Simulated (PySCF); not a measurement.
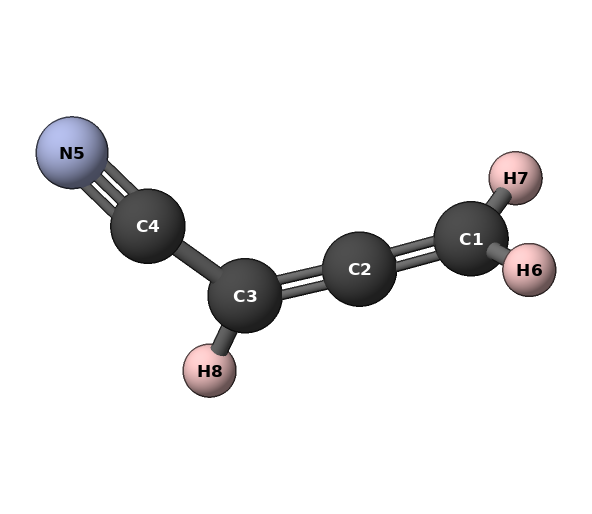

The questions are on isotropic NMR shieldings of the H atoms. Geometry: a frame of a GFN2-xTB molecular-dynamics simulation, not a minimum. Method: GIAO PBE0/pcSseg-1 NMR shielding, non-relativistic, gas phase (PySCF 2.14.0).

Give the isotropic NMR shieldings of the H atoms atom by atom.

| atom | σ (ppm) |
| --- | --- |
| H6 | 26.86 |
| H7 | 26.51 |
| H8 | 26.87 |

The PBE0/pcSseg-1 NMR shielding run behind this (8 atoms in its input) took 14 s of wall time on one thread (processor not recorded).
